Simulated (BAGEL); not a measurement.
# B3N3H6 (borazine) at RI-MP2/def2-SVP (density fitting with cc-pvqz-jkfit)

What is the energy change on altering one bond length of B3N3H6 (borazine) at RI-MP2/def2-SVP (density fitting with cc-pvqz-jkfit)? 

The calculation is run with BAGEL 1.2.2.

6 further runs of the same task are left out: 5 that didn't finish, 1 set aside as unsound or not needed.

**1. The molecule**

The species is B3N3H6 (12 atoms), meant as a singlet with charge 0. SMILES: `B1NBNBN1`. The shape is that of a PBE0-D4/def2-TZVP optimisation. This is one conformer, not always the lowest.

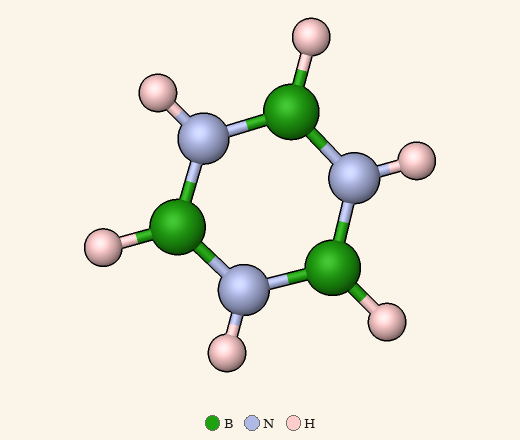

The structure, seen from a chosen angle (boron green, nitrogen light blue, hydrogen pink).

**2. The energy at RI-MP2/def2-SVP (density fitting with cc-pvqz-jkfit)**

Input file input.json:

```json
{ "bagel" : [

{
  "title" : "molecule",
  "basis" : "svp",
  "df_basis" : "cc-pvqz-jkfit",
  "angstrom" : true,
  "geometry" : [
    { "atom" : "B", "xyz" : [   -0.725600,   -1.223220,    0.253660 ] },
    { "atom" : "N", "xyz" : [    0.524170,   -0.956610,    0.883320 ] },
    { "atom" : "B", "xyz" : [    1.265120,    0.238610,    0.655490 ] },
    { "atom" : "N", "xyz" : [    0.704960,    1.188460,   -0.246430 ] },
    { "atom" : "B", "xyz" : [   -0.539530,    0.984630,   -0.909140 ] },
    { "atom" : "N", "xyz" : [   -1.229160,   -0.231820,   -0.636840 ] },
    { "atom" : "H", "xyz" : [   -1.326890,   -2.236960,    0.463830 ] },
    { "atom" : "H", "xyz" : [    0.899850,   -1.642240,    1.516360 ] },
    { "atom" : "H", "xyz" : [    2.313570,    0.436330,    1.198680 ] },
    { "atom" : "H", "xyz" : [    1.210210,    2.040210,   -0.423070 ] },
    { "atom" : "H", "xyz" : [   -0.986620,    1.800580,   -1.662600 ] },
    { "atom" : "H", "xyz" : [   -2.110080,   -0.397960,   -1.093280 ] }
  ]
},
{
  "title" : "hf"
},
{
  "title" : "mp2",
  "ncore" : 6
}

]}
```

The run is started by

```
$ BAGEL_NUM_THREADS=1 BAGEL input.json > input.out
```

What it wrote:

```text
* using 1 threads per process

  ===============================================================
  ===============================================================

  *** Geometry ***

  { "atom" : "B", "xyz" : [     -1.371185,     -2.311551,      0.479348 ] },
  { "atom" : "N", "xyz" : [      0.990538,     -1.807731,      1.669233 ] },
  { "atom" : "B", "xyz" : [      2.390730,      0.450908,      1.238697 ] },
  { "atom" : "N", "xyz" : [      1.332181,      2.245864,     -0.465685 ] },
  { "atom" : "B", "xyz" : [     -1.019564,      1.860681,     -1.718026 ] },
  { "atom" : "N", "xyz" : [     -2.322776,     -0.438076,     -1.203453 ] },
  { "atom" : "H", "xyz" : [     -2.507459,     -4.227242,      0.876512 ] },
  { "atom" : "H", "xyz" : [      1.700470,     -3.103384,      2.865505 ] },
  { "atom" : "H", "xyz" : [      4.372014,      0.824544,      2.265177 ] },
  { "atom" : "H", "xyz" : [      2.286965,      3.855438,     -0.799486 ] },
  { "atom" : "H", "xyz" : [     -1.864442,      3.402603,     -3.141859 ] },
  { "atom" : "H", "xyz" : [     -3.987473,     -0.752035,     -2.066000 ] },

  Number of auxiliary basis functions:      942

  Since a DF basis is specified, we compute 2- and 3-index integrals:
    o Being stored without compression. Storage requirement is 0.098 GB

  Number of basis functions:      114
  Number of electrons      :       42

    * METHOD: MOLECULE                             0.61

  *** RHF ***

  === Nuclear Repulsion ===
   198.4917023240

      * DIIS with orbital gradients will be used.

  === RHF iteration (svp) ===
      0       -240.64141787          0.01882453           0.13
      1       -240.89178324          0.01141841           0.13
      2       -240.97985271          0.00135116           0.13
      3       -240.98201361          0.00012428           0.13
      4       -240.98203064          0.00002078           0.13
      5       -240.98203116          0.00000683           0.13
      6       -240.98203123          0.00000217           0.13
      7       -240.98203124          0.00000066           0.13
      8       -240.98203124          0.00000015           0.13
      9       -240.98203124          0.00000006           0.13
     10       -240.98203124          0.00000001           0.13
    * SCF iteration converged.

    * Permanent dipole moment:
           (    0.000018,    -0.000026,     0.000042) a.u.

    * METHOD: HF                                   1.67

  *** RHF ***

  === Nuclear Repulsion ===
   198.4917023240

      * DIIS with orbital gradients will be used.

  === RHF iteration (svp) ===
      0       -240.98203124          0.00000000           0.13
    * SCF iteration converged.

    * Permanent dipole moment:
           (    0.000018,    -0.000026,     0.000042) a.u.

  === DF-MP2 calculation ===

    * freezing 6 orbitals
    * 3-index integral transformation done
    * assembly done

      MP2 correlation energy:   -0.7354071186      0.11

      MP2 total energy:       -241.7174383592

    * METHOD: MP2                                  0.39

  ===============================================================
```

Wall time 2.9 s (1 thread of AMD EPYC 9R45 (Zen 5), shared host); peak memory 0.29 GiB.

**3. The distorted shape, same level**

Input file mp2.json:

```json
{ "bagel" : [

{
  "title" : "molecule",
  "basis" : "svp",
  "df_basis" : "cc-pvqz-jkfit",
  "angstrom" : true,
  "geometry" : [
    { "atom" : "B", "xyz" : [   -0.424937,   -0.716319,    0.148569 ] },
    { "atom" : "N", "xyz" : [    0.824833,   -0.449709,    0.778229 ] },
    { "atom" : "B", "xyz" : [    1.565783,    0.745511,    0.550399 ] },
    { "atom" : "N", "xyz" : [    1.005623,    1.695361,   -0.351521 ] },
    { "atom" : "B", "xyz" : [   -0.238867,    1.491531,   -1.014231 ] },
    { "atom" : "N", "xyz" : [   -0.928497,    0.275081,   -0.741931 ] },
    { "atom" : "H", "xyz" : [   -1.326890,   -2.236960,    0.463830 ] },
    { "atom" : "H", "xyz" : [    1.200513,   -1.135339,    1.411269 ] },
    { "atom" : "H", "xyz" : [    2.614233,    0.943231,    1.093589 ] },
    { "atom" : "H", "xyz" : [    1.510873,    2.547111,   -0.528161 ] },
    { "atom" : "H", "xyz" : [   -0.685957,    2.307481,   -1.767691 ] },
    { "atom" : "H", "xyz" : [   -1.809417,    0.108941,   -1.198371 ] }
  ]
},
{
  "title" : "hf"
},
{
  "title" : "mp2",
  "ncore" : 6
}

]}
```

The run is started by

```
$ BAGEL_NUM_THREADS=1 BAGEL mp2.json > mp2.out
```

What it wrote:

```text
* using 1 threads per process

  ===============================================================
  ===============================================================

  *** Geometry ***

  { "atom" : "B", "xyz" : [     -0.803015,     -1.353647,      0.280755 ] },
  { "atom" : "N", "xyz" : [      1.558708,     -0.849827,      1.470640 ] },
  { "atom" : "B", "xyz" : [      2.958901,      1.408812,      1.040103 ] },
  { "atom" : "N", "xyz" : [      1.900352,      3.203768,     -0.664278 ] },
  { "atom" : "B", "xyz" : [     -0.451393,      2.818585,     -1.916619 ] },
  { "atom" : "N", "xyz" : [     -1.754605,      0.519828,     -1.402046 ] },
  { "atom" : "H", "xyz" : [     -2.507459,     -4.227242,      0.876512 ] },
  { "atom" : "H", "xyz" : [      2.268641,     -2.145480,      2.666912 ] },
  { "atom" : "H", "xyz" : [      4.940184,      1.782448,      2.066584 ] },
  { "atom" : "H", "xyz" : [      2.855136,      4.813342,     -0.998080 ] },
  { "atom" : "H", "xyz" : [     -1.296271,      4.360507,     -3.340452 ] },
  { "atom" : "H", "xyz" : [     -3.419303,      0.205869,     -2.264593 ] },

  Number of auxiliary basis functions:      942

  Since a DF basis is specified, we compute 2- and 3-index integrals:
    o Being stored without compression. Storage requirement is 0.098 GB

  Number of basis functions:      114
  Number of electrons      :       42

    * METHOD: MOLECULE                             0.63

  *** RHF ***

  === Nuclear Repulsion ===
   196.7424937762

      * DIIS with orbital gradients will be used.

  === RHF iteration (svp) ===
      0       -240.56543578          0.01871381           0.13
      1       -240.81693218          0.01155542           0.13
      2       -240.90836508          0.00138740           0.13
      3       -240.91087705          0.00014376           0.13
      4       -240.91090402          0.00004248           0.12
      5       -240.91090587          0.00001435           0.13
      6       -240.91090616          0.00000430           0.12
      7       -240.91090619          0.00000145           0.12
      8       -240.91090619          0.00000051           0.12
      9       -240.91090619          0.00000015           0.13
     10       -240.91090619          0.00000006           0.12
     11       -240.91090619          0.00000002           0.12
     12       -240.91090619          0.00000001           0.13
    * SCF iteration converged.

    * Permanent dipole moment:
           (   -0.303583,    -0.511867,     0.106166) a.u.

    * METHOD: HF                                   1.91

  *** RHF ***

  === Nuclear Repulsion ===
   196.7424937762

      * DIIS with orbital gradients will be used.

  === RHF iteration (svp) ===
      0       -240.91090619          0.00000000           0.13
    * SCF iteration converged.

    * Permanent dipole moment:
           (   -0.303583,    -0.511867,     0.106166) a.u.

  === DF-MP2 calculation ===

    * freezing 6 orbitals
    * 3-index integral transformation done
    * assembly done

      MP2 correlation energy:   -0.7381622697      0.11

      MP2 total energy:       -241.6490684645

    * METHOD: MP2                                  0.39

  ===============================================================
```

Run time: 3.3 s. Hardware: 1 thread of AMD EPYC 9R45 (Zen 5), shared host; peak memory 0.29 GiB.

**4. Summary of results**

Level: RI-MP2/def2-SVP (density fitting with cc-pvqz-jkfit), 6 core orbitals frozen.

| quantity | value |
| --- | --- |
| first shape: total energy | -241.71744 Eh |
| first shape: correlation energy (6 core orbitals frozen) | -735.4 mEh |
| distorted shape: total energy | -241.64907 Eh |
| distorted shape: correlation energy (6 core orbitals frozen) | -738.2 mEh |
| energy change with the B1–H7 bond stretched from 1.197 to 1.796 Å | 1.860 eV |

With the B1–H7 bond stretched from 1.197 to 1.796 Å the energy rises by 1.86 eV (43 kcal/mol). The first shape isn't relaxed at this level, so the change isn't measured from a minimum.
